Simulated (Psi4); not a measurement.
**Interaction calculation of BSiNH$_{8}$O (part 1 of 3)**

System: BSiNH$_{8}$O.
Method: B3LYP/def2-TZVP, RKS, dispersion D3(0) (Psi4 1.11).

Some settings of this run were made unusual or wrong on purpose. The geometry comes from this level: GFN2-xTB.

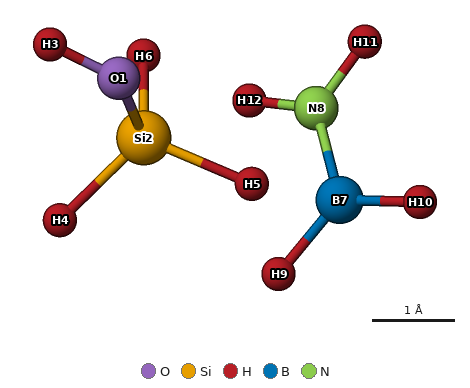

The structure as given in the input (ball-and-stick view, seen at a tilt; atoms are numbered from 1 in the order of the input). Bond lengths as drawn: B–H 1.17 Å, B–N 1.38 Å, H–N 1.01 Å, H–O 0.95 Å, H–Si 1.45 to 1.47 Å and O–Si 1.63 Å.

Outcome

- outcome: converged
- basis functions: 178
- hardware: 1 thread of Intel Xeon @ 2.60GHz (Ice Lake), 24 GiB of memory available, shared host
- wall time: 9.9 s
- peak memory: 0.41 GiB

Some settings of this run were drawn to be unusual or wrong (dft_radial_points set to 12; dft_spherical_points set to 14; maxiter set to 60). It converged; results that depend on the unusual settings are not reference values.

Input (job.dat)
```
memory 1.6 GB

molecule {
  0 1
  O     -0.239530    -1.340140    -0.900310
  Si    -0.335320    -0.386300    -2.220650
  H     -0.138130    -2.285840    -0.967180
  H      0.819430    -0.615300    -3.089720
  H     -0.357730     0.936800    -1.617440
  H     -1.563310    -0.696940    -2.956920
  --
  0 1
  B      0.837760     1.064360     2.224150
  N     -0.237300     0.390680     1.693400
  H      1.888270     0.949830     1.716350
  H      0.681470     1.734030     3.175060
  H     -1.169720     0.442950     2.068880
  H     -0.185880    -0.194120     0.874380
  symmetry c1
  no_reorient
  no_com
}

set basis def2-TZVP
set dft_radial_points 12
set dft_spherical_points 14
set maxiter 60

result = energy('b3lyp-d3zero2b', bsse_type=['cp', 'nocp'])
```

Launch command:
```bash
psi4 -n 1 job.dat job.out
```

What the program printed
```
Psi4 1.11 release

  //>>>>>>>>>>>>>>>>>>>>>>>>>>>>>>>>>>>//
  //   ManyBody Setup: N-Body Levels 2 //
  //<<<<<<<<<<<<<<<<<<<<<<<<<<<<<<<<<<<//

    Model chemistry "(auto)" (§A):          5
        Number of 1-body computations:      4 (nocp: 2, cp: 2, vmfc_compute: 0)
        Number of 2-body computations:      1 (nocp: 1, cp: 1, vmfc_compute: 0)

    -----------------------------------------------------------------------
                               Psi4 1.11 release

    h
    h
    h

    -----------------------------------------------------------------------

    Memory:     1.5 GiB
    Threads:    1
                ecpint, einsums, f̶o̶r̶t̶e̶, gauxc, gcp, g̶d̶m̶a̶, geometric, g̶p̶u̶_̶d̶f̶c̶c̶,
                i̶n̶t̶e̶g̶r̶a̶t̶o̶r̶x̶x̶, i̶p̶i̶, libefp, m̶d̶i̶, m̶p̶2̶d̶, m̶r̶c̶c̶, ooo,
                o̶p̶e̶n̶f̶e̶r̶m̶i̶o̶n̶p̶s̶i̶4̶, pcmsolver, p̶s̶i̶4̶f̶o̶c̶k̶c̶i̶, p̶s̶i̶x̶a̶s̶,
                p̶y̶e̶i̶n̶s̶u̶m̶s̶, r̶e̶s̶p̶, s̶i̶m̶i̶n̶t̶, s̶n̶s̶m̶p̶2̶,
                v̶2̶r̶d̶m̶_̶c̶a̶s̶s̶c̶f̶

   => Loading Basis Set <=

    Name: DEF2-TZVP
    Role: ORBITAL
    Keyword: BASIS

   => B3LYP-D3: Empirical Dispersion <=

        s6 =       1.000000
        s8 =       1.703000
       sr6 =       1.261000
    alpha6 =      14.000000
       sr8 =       1.000000

         ---------------------------------------------------------
                                   SCF
                              RKS Reference
                        1 Threads,   1525 MiB Core
         ---------------------------------------------------------

  ==> Geometry <==

    Molecular point group: c1
    Full point group: C1

    Geometry (in Bohr), charge = 0, multiplicity = 1:

       Center              X                  Y                   Z               Mass
    ------------   -----------------  -----------------  -----------------  -----------------
         O           -0.452646098831    -2.532497569771    -1.701339328011    15.994914619570
         SI          -0.633662964389    -0.730001202264    -4.196420320498    27.976926534650
         H           -0.261027869709    -4.319611566616    -1.827705314020     1.007825032230
         H            1.548498278984    -1.162748484994    -5.838724604350     1.007825032230
         H           -0.676011726860     1.770295434329    -3.056518624360     1.007825032230
         H           -2.954227749190    -1.317025725877    -5.587768974889     1.007825032230

  Running in c1 symmetry.

  Rotational constants: A =      0.61662  B =      0.08610  C =      0.07758 [cm^-1]
  Rotational constants: A =  18485.86759  B =   2581.29728  C =   2325.68250 [MHz]
  Nuclear repulsion =   65.516595820701994

  Charge       = 0
  Multiplicity = 1
  Electrons    = 26
  Nalpha       = 13
  Nbeta        = 13

  ==> Algorithm <==

  SCF Algorithm Type is DF.
  DIIS enabled.
  MOM disabled.
  Fractional occupation disabled.
  Guess Type is SAD.
  Energy threshold   = 1.00e-06
  Density threshold  = 1.00e-06
  Integral threshold = 1.00e-12

  ==> Primary Basis <==

  Basis Set: DEF2-TZVP
    Blend: DEF2-TZVP
    Number of shells: 40
    Number of basis functions: 92
    Number of Cartesian functions: 102
    Spherical Harmonics?: true
    Max angular momentum: 3

  ==> DFT Potential <==

   => LibXC <=

    Version 7.1.2

   => Composite Functional: B3LYP-D3ZERO2B <=

    B3LYP-d3zero2b Hyb-GGA Exchange-Correlation Functional

    Deriv               =              1
    GGA                 =           TRUE
    Meta                =          FALSE

    Exchange Hybrid     =           TRUE
    MP2 Hybrid          =          FALSE

   => Exchange Functionals <=

    0.0800   Slater exchange
    0.7200         Becke 88

   => Exact (HF) Exchange <=

    0.2000               HF

   => Correlation Functionals <=

    0.1900   Vosko, Wilk & Nusair (VWN5_RPA)
    0.8100   Lee, Yang & Parr

   => LibXC Density Thresholds  <==

    XC_HYB_GGA_XC_B3LYP:  1.00E-15

   => Molecular Quadrature <=

    Radial Scheme          =       TREUTLER
    Pruning Scheme         =           NONE
    Nuclear Scheme         =       TREUTLER

    Blocking Scheme        =         OCTREE
    BS radius alpha        =              1
    Pruning alpha          =              1
    Radial Points          =             12
    Spherical Points       =             14
    Total Points           =            995
    Total Blocks           =             18
    Max Points             =             93
    Max Functions          =             92
    Weights Tolerance      =       1.00E-15

   => Loading Basis Set <=

    Name: (DEF2-TZVP AUX)
    Role: JKFIT
    Keyword: DF_BASIS_SCF

  ==> Integral Setup <==

  DFHelper Memory: AOs need 0.020 GiB; user supplied 1.115 GiB.
  SCF_SUBTYPE=INCORE selected. In-core MEM_DF algorithm will be used.
  Using in-core AOs.

  ==> MemDFJK: Density-Fitted J/K Matrices <==

    J tasked:                   Yes
    K tasked:                   Yes
    wK tasked:                   No
    Memory [MiB]:              1141
    Algorithm:                 Core
    Schwarz Cutoff:           1E-12
    Mask sparsity (%):       0.1418
    Fitting Condition:        1E-10

   => Auxiliary Basis Set <=

  Basis Set: (DEF2-TZVP AUX)
    Blend: DEF2-UNIVERSAL-JKFIT
    Number of shells: 87
    Number of basis functions: 277
    Number of Cartesian functions: 328
    Spherical Harmonics?: true
    Max angular momentum: 4

  Cached 100.0% of DFT collocation blocks in 0.003 [GiB].

  Minimum eigenvalue in the overlap matrix is 2.8085544390E-03.
  Reciprocal condition number of the overlap matrix is 5.1220798894E-04.
    Using symmetric orthogonalization.

  ==> Pre-Iterations <==

  SCF Guess: Superposition of Atomic Densities via on-the-fly atomic UHF (no occupation information).

   -------------------------
    Irrep   Nso     Nmo
   -------------------------
     A         92      92
   -------------------------
    Total      92      92
   -------------------------

  ==> Iterations <==

                           Total Energy        Delta E     RMS |[F,P]|

   @DF-RKS iter SAD:  -366.72394927315821   -3.66724e+02   0.00000e+00
   @DF-RKS iter   1:  -366.97377846759593   -2.49829e-01   8.55872e-03 DIIS/ADIIS
   @DF-RKS iter   2:  -366.46224994149060    5.11529e-01   1.46935e-02 DIIS/ADIIS
   @DF-RKS iter   3:  -367.18050841833144   -7.18258e-01   1.41861e-03 DIIS/ADIIS
   @DF-RKS iter   4:  -367.18682989828471   -6.32148e-03   3.54359e-04 DIIS/ADIIS
   @DF-RKS iter   5:  -367.18720216191656   -3.72264e-04   5.40901e-05 DIIS
   @DF-RKS iter   6:  -367.18721434104174   -1.21791e-05   7.53082e-06 DIIS
   @DF-RKS iter   7:  -367.18721455915943   -2.18118e-07   1.14731e-06 DIIS
   @DF-RKS iter   8:  -367.18721456567494   -6.51551e-09   2.02460e-07 DIIS
  Energy and wave function converged.

  ==> Post-Iterations <==

   Electrons on quadrature grid:
      Ntotal   =   25.9356216228 ; deviation = -6.438e-02

    Orbital Energies [Eh]
    ---------------------

    Doubly Occupied:

       1A    -66.082995     2A    -19.124049     3A     -5.281170
       4A     -3.625916     5A     -3.621829     6A     -3.621652
       7A     -1.007211     8A     -0.584253     9A     -0.475365
      10A     -0.391441    11A     -0.384234    12A     -0.330899
      13A     -0.303177

    Virtual:

      14A     -0.016084    15A      0.056379    16A      0.061108
      17A      0.068001    18A      0.072601    19A      0.156256
      20A      0.161040    21A      0.198065    22A      0.214398
      23A      0.232523    24A      0.251980    25A      0.302813
      26A      0.310803    27A      0.406128    28A      0.419124
      29A      0.475089    30A      0.487519    31A      0.497399
      32A      0.520335    33A      0.563733    34A      0.694734
      35A      0.734166    36A      0.817963    37A      0.842741
      38A      0.936300    39A      0.962258    40A      0.976544
      41A      1.004078    42A      1.027631    43A      1.044741
      44A      1.112419    45A      1.170133    46A      1.204116
      47A      1.274303    48A      1.353823    49A      1.360204
      50A      1.398944    51A      1.511669    52A      1.574447
      53A      1.685751    54A      1.810807    55A      1.843333
      56A      1.876142    57A      1.894461    58A      1.943770
      59A      1.992928    60A      2.089287    61A      2.149940
      62A      2.250076    63A      2.296080    64A      2.323996
      65A      2.340046    66A      2.377479    67A      2.459302
      68A      2.599951    69A      2.719869    70A      2.746495
      71A      2.840940    72A      2.850844    73A      2.897850
      74A      3.349290    75A      3.952438    76A      4.634715
      77A      4.974258    78A      5.048400    79A      5.188345
      80A      5.632390    81A      5.708359    82A      6.122498
      83A      6.143053    84A      6.311729    85A      6.337315
      86A      6.449196    87A      6.516348    88A      6.584938
      89A      6.772123    90A      7.157884    91A     11.089606
      92A     43.380277

    Final Occupation by Irrep:
              A
    DOCC [    13 ]
    NA   [    13 ]
    NB   [    13 ]

  @DF-RKS Final Energy:  -367.18721456567494

   => Energetics <=

    Nuclear Repulsion Energy =             65.5165958207019941
    One-Electron Energy =                -637.8432874758907474
    Two-Electron Energy =                 230.2234242091537908
    DFT Exchange-Correlation Energy =     -25.0820364891549303
    Empirical Dispersion Energy =          -0.0019106304850923
    VV10 Nonlocal Energy =                  0.0000000000000000
    Total Energy =                       -367.1872145656749353

Computation Completed

Properties will be evaluated at   0.000000,   0.000000,   0.000000 [a0]

Properties computed using the SCF density matrix

 Multipole Moments:

 ------------------------------------------------------------------------------------
     Multipole            Electronic (a.u.)      Nuclear  (a.u.)        Total (a.u.)
 ------------------------------------------------------------------------------------

 L = 1.  Multiply by 2.5417464519 to convert [e a0] to [Debye]
 Dipole X            :         14.8893020          -14.8352194            0.0540826
 Dipole Y            :         35.1655273          -35.5090877           -0.3435604
 Dipole Z            :         88.3897316          -88.6713166           -0.2815850
 Magnitude           :                                                    0.4474917

 ------------------------------------------------------------------------------------

	total time  =          1 seconds =       0.02 minutes

    Psi4 run time: 0:00:01.00

    -----------------------------------------------------------------------
                               Psi4 1.11 release

    h
    h
    h

    -----------------------------------------------------------------------

    Memory:     1.5 GiB
    Threads:    1
                ecpint, einsums, f̶o̶r̶t̶e̶, gauxc, gcp, g̶d̶m̶a̶, geometric, g̶p̶u̶_̶d̶f̶c̶c̶,
                i̶n̶t̶e̶g̶r̶a̶t̶o̶r̶x̶x̶, i̶p̶i̶, libefp, m̶d̶i̶, m̶p̶2̶d̶, m̶r̶c̶c̶, ooo,
                o̶p̶e̶n̶f̶e̶r̶m̶i̶o̶n̶p̶s̶i̶4̶, pcmsolver, p̶s̶i̶4̶f̶o̶c̶k̶c̶i̶, p̶s̶i̶x̶a̶s̶,
                p̶y̶e̶i̶n̶s̶u̶m̶s̶, r̶e̶s̶p̶, s̶i̶m̶i̶n̶t̶, s̶n̶s̶m̶p̶2̶,
                v̶2̶r̶d̶m̶_̶c̶a̶s̶s̶c̶f̶

  ==> Geometry <==

    Molecular point group: c1
    Full point group: C1

    Geometry (in Bohr), charge = 0, multiplicity = 1:

       Center              X                  Y                   Z               Mass
    ------------   -----------------  -----------------  -----------------  -----------------
         B            1.583136958864     2.011348898892     4.203034361937    11.009305360000
         N           -0.448432009571     0.738278202694     3.200062220850    14.003074004430
         H            3.568313150918     1.794918565744     3.243431435430     1.007825032230
         H            1.287791662716     3.276841793328     5.999993831896     1.007825032230
         H           -2.210450443471     0.837054187272     3.909616586437     1.007825032230
         H           -0.351262292200    -0.366833635474     1.652338729578     1.007825032230

  Running in c1 symmetry.

  Rotational constants: A =      1.36399  B =      0.12607  C =      0.11615 [cm^-1]
  Rotational constants: A =  40891.40368  B =   3779.42437  C =   3482.19605 [MHz]
  Nuclear repulsion =   32.547429917125768

  Charge       = 0
  Multiplicity = 1
  Electrons    = 16
  Nalpha       = 8
  Nbeta        = 8

  ==> Primary Basis <==

  Basis Set: DEF2-TZVP
    Blend: DEF2-TZVP
    Number of shells: 38
    Number of basis functions: 86
    Number of Cartesian functions: 96
    Spherical Harmonics?: true
    Max angular momentum: 3

   => Molecular Quadrature <=

    Radial Scheme          =       TREUTLER
    Pruning Scheme         =           NONE
    Nuclear Scheme         =       TREUTLER

    Blocking Scheme        =         OCTREE
    BS radius alpha        =              1
    Pruning alpha          =              1
    Radial Points          =             12
    Spherical Points       =             14
    Total Points           =            987
    Total Blocks           =             18
    Max Points             =             98
    Max Functions          =             86
    Weights Tolerance      =       1.00E-15

  ==> Integral Setup <==

  DFHelper Memory: AOs need 0.014 GiB; user supplied 1.115 GiB.
  SCF_SUBTYPE=INCORE selected. In-core MEM_DF algorithm will be used.
  Using in-core AOs.

  ==> MemDFJK: Density-Fitted J/K Matrices <==

    J tasked:                   Yes
    K tasked:                   Yes
    wK tasked:                   No
    Memory [MiB]:              1141
    Algorithm:                 Core
    Schwarz Cutoff:           1E-12
    Mask sparsity (%):       0.0270
    Fitting Condition:        1E-10

   => Auxiliary Basis Set <=

  Basis Set: (DEF2-TZVP AUX)
    Blend: DEF2-UNIVERSAL-JKFIT
    Number of shells: 74
    Number of basis functions: 224
    Number of Cartesian functions: 262
    Spherical Harmonics?: true
    Max angular momentum: 4

  Cached 100.0% of DFT collocation blocks in 0.002 [GiB].

  Minimum eigenvalue in the overlap matrix is 7.0324432880E-04.
  Reciprocal condition number of the overlap matrix is 1.0088829255E-04.
    Using symmetric orthogonalization.

  ==> Pre-Iterations <==

  SCF Guess: Superposition of Atomic Densities via on-the-fly atomic UHF (no occupation information).

   -------------------------
    Irrep   Nso     Nmo
   -------------------------
     A         86      86
   -------------------------
    Total      86      86
   -------------------------

  ==> Iterations <==

                           Total Energy        Delta E     RMS |[F,P]|

   @DF-RKS iter SAD:   -81.41906493750618   -8.14191e+01   0.00000e+00
   @DF-RKS iter   1:   -81.78082850679168   -3.61764e-01   9.39620e-03 DIIS/ADIIS
   @DF-RKS iter   2:   -81.46691601069195    3.13912e-01   1.27864e-02 DIIS/ADIIS
   @DF-RKS iter   3:   -82.06194815083245   -5.95032e-01   1.48863e-03 DIIS/ADIIS
   @DF-RKS iter   4:   -82.06936370838361   -7.41556e-03   5.94703e-04 DIIS/ADIIS
   @DF-RKS iter   5:   -82.07083142102836   -1.46771e-03   3.99197e-05 DIIS
   @DF-RKS iter   6:   -82.07083819382024   -6.77279e-06   3.96084e-06 DIIS
   @DF-RKS iter   7:   -82.07083827350183   -7.96816e-08   5.52927e-07 DIIS
  Energy and wave function converged.

  ==> Post-Iterations <==

   Electrons on quadrature grid:
      Ntotal   =   16.0209622501 ; deviation = 2.096e-02

    Final Occupation by Irrep:
              A
    DOCC [     8 ]
    NA   [     8 ]
    NB   [     8 ]

  @DF-RKS Final Energy:   -82.07083827350183

   => Energetics <=

    Nuclear Repulsion Energy =             32.5474299171257684
    One-Electron Energy =                -173.8715320414478072
    Two-Electron Energy =                  69.3798344755804521
    DFT Exchange-Correlation Energy =     -10.1256587197700281
    Empirical Dispersion Energy =          -0.0009119049901977
    VV10 Nonlocal Energy =                  0.0000000000000000
    Total Energy =                        -82.0708382735018347

Computation Completed

Properties will be evaluated at   0.000000,   0.000000,   0.000000 [a0]

Properties computed using the SCF density matrix

 Multipole Moments:

 ------------------------------------------------------------------------------------
     Multipole            Electronic (a.u.)      Nuclear  (a.u.)        Total (a.u.)
 ------------------------------------------------------------------------------------

 L = 1.  Multiply by 2.5417464519 to convert [e a0] to [Debye]
 Dipole X            :         -7.7660618            7.0710528           -0.6950090
 Dipole Y            :        -21.1922044           20.7666728           -0.4255316
 Dipole Z            :        -58.5688331           58.2209879           -0.3478452
 Magnitude           :                                                    0.8860648

 ------------------------------------------------------------------------------------

	total time  =          0 seconds =       0.00 minutes
```
